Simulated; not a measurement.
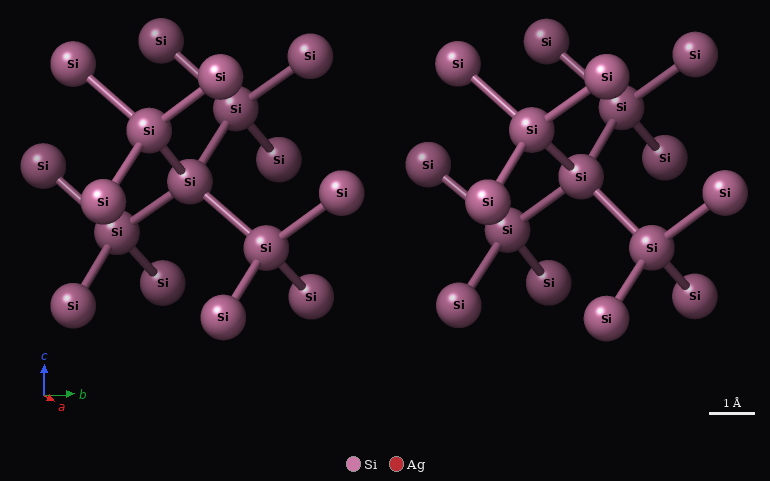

Two geometries of a defect cell of composition Si64Ag, drawn at one scale. One is the start of a relaxation, the other its converged end. Style: ball-and-stick. Shown: the atoms within 4.2 Å of the atom that moves most (axes of the cell of the calculation (origin shifted)), slightly off an axis.

Method: DFT, PBEsol, PAW, plane waves. Set-up: plane-wave cutoff 420 eV; k-point mesh 1 × 1 × 1; mesh shifted by (0.25, 0.25, 0.25); collinear spin; atoms relaxed in a fixed cell; force threshold 0.03 eV/Å; at most 80 steps.

### Which one is relaxed?

The right one is the relaxed one. Over 5 geometry steps the energy falls by 1.336 eV per cell of the calculation. Largest force component: 2 eV/Å at the start, 0.019 eV/Å at the end. The largest move is that of a Si atom, 0.20 Å along [1 1 1]. Largest moves by element: Si 0.20 Å, Ag 0.08 Å. The lattice vectors keep their values. Near-neighbour distances that change, for instance: Si–Si 2.341 → 2.434 Å, Si–Si 2.275 → 2.332 Å, Si–Si 2.387 → 2.341 Å, Si–Si 2.304 → 2.347 Å. Bond angles that change, for instance: Si–Si–Si 112.6° → 105.5°, Si–Si–Si 111.4° → 106.2°, Si–Si–Si 109.9° → 105.5°.

Run time: the run behind this (65 atoms in its input, 3 SCF iterations) took 88 s (wall time) on 7 threads of Arm Neoverse V2. The command was `dft run in.yaml --threads 7 --pin off --max-ram 13300MiB --runs-dir r --events-out ev --progress --plain`. The host was shared, so the time is rough. The program was a development build.
